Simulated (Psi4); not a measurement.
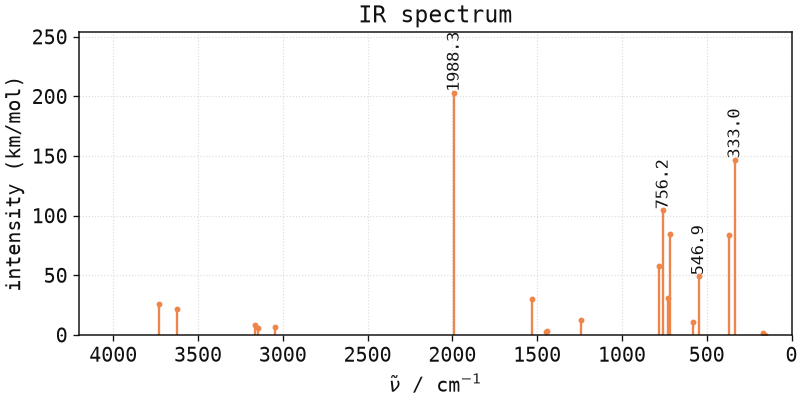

Unscaled harmonic wavenumbers and double-harmonic intensities, ωB97X-D/def2-SVP (dispersion in the functional's name) with Psi4 1.11, at a geometry relaxed at this level, isolated molecule. Modes within 2 cm⁻¹ of each other count as one line, with their intensities summed.

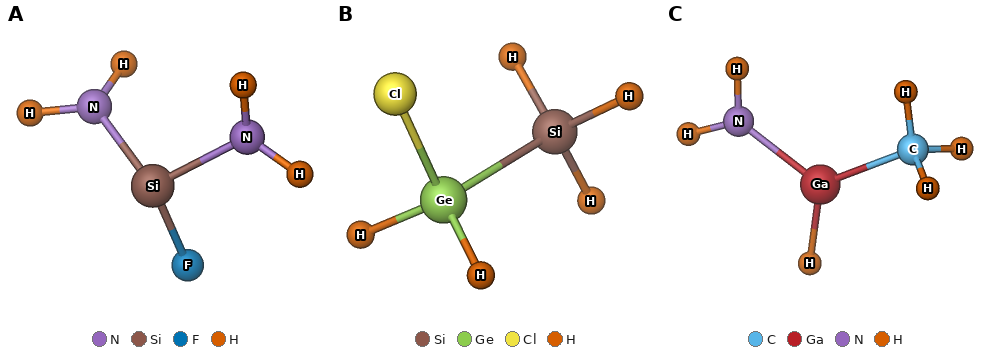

Question: Whose IR spectrum is this? The candidates are drawn in the second picture. Charge and spin: A neutral doublet; B neutral singlet; C neutral singlet.

Answer: Structure C, CH₆GaN, SMILES [CH3][GaH][NH2], singlet. It has its most intense lines at 1988.3, 333.0 and 756.2 cm⁻¹.

Known limits of this run: double-zeta basis.

Time and hardware: 3 timed runs behind this (inputs of 8 to 9 atoms) took 10 to 12 min of wall time each, on one thread of AMD EPYC 7R43 (Zen 3) or Intel Xeon Platinum 8259CL (Skylake/Cascade Lake). The hosts were shared, so the times are rough.
